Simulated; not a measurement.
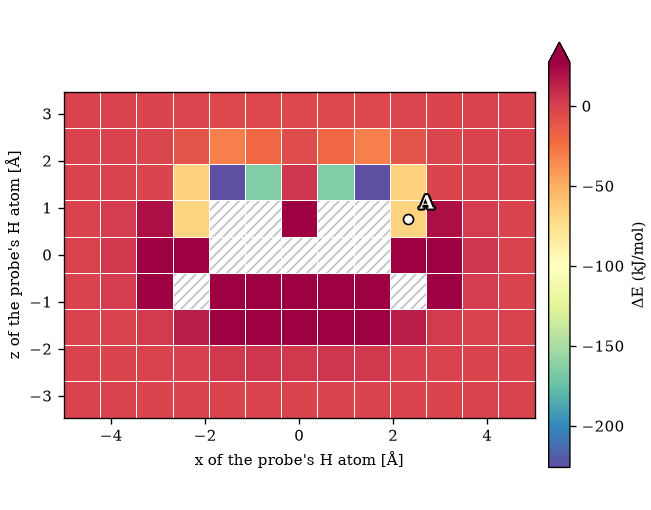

C₃H₂O (SMILES C1=COC=1) with the probe H. The probe is moved over the plane through the molecule's long axis and the normal of its main plane. Coordinates scanned: (1) x of the probe's H atom; (2) z of the probe's H atom. Nothing is relaxed (molecule and probe rigid). The grid has 13 × 9 points. At 11 points there is no value (left out of the scan, as a rule where atoms come close). Points are written as (first, second). Energies: kJ/mol, counted from molecule and probe far apart, each relaxed in its own basis (no counterpoise correction). Energies and slopes of some neighbouring points disagree (a jump in structure or state, or too coarse a mesh). Theory: UKS PBE-D4/def2-SVP.

The picture shows one coloured cell a grid point, one colour for all values above the top of the scale, hatched blanks where no value was computed, the point A.

> Is A at rest? If not, where is it pushed?

A, at (2.31 Å, 0.77 Å), is not a stationary point. The computed force is 4.2 eV/Å in the plane, pointing up and left in the picture (components −3.6 and 2.1 eV/Å).

Time and hardware: the run behind this (7 atoms in its input) took 13 min of wall time on one thread of Arm Neoverse V1. Launch command: `dft run input.yaml --threads 1 --pin off --max-ram 2560MiB --backend cpu --events-out ev --progress --plain --runs-dir out`. The host was shared with other jobs. The program was a development build.
